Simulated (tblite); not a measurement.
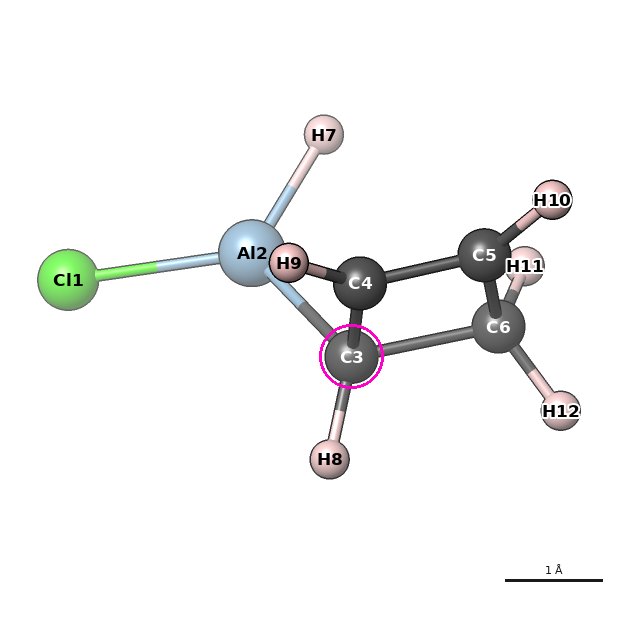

Orthographic view. Distant atoms are faded towards the background colour. The geometry was computed by an optimisation with GFN2-xTB. A GFN2-xTB frequency run at this geometry shows a minimum.

### Name the neighbours of the circled atom.

The circled atom is C3; it is bonded to Al2, C4, C6, H8.

### Of C5 and C6, which is nearer the viewer?

C5; the bond to C6 points away from the viewer, so it looks shorter than its 1.50 Å.

### Which two atoms are farthest apart in space?

Cl1 and H10, 6.29 Å.

The GFN2-xTB harmonic vibrations run behind this (12 atoms in its input) needed 0.57 s (wall time) on one thread of Arm Neoverse N1, with a peak memory of 0.18 GiB. The host was shared, so the time is rough.
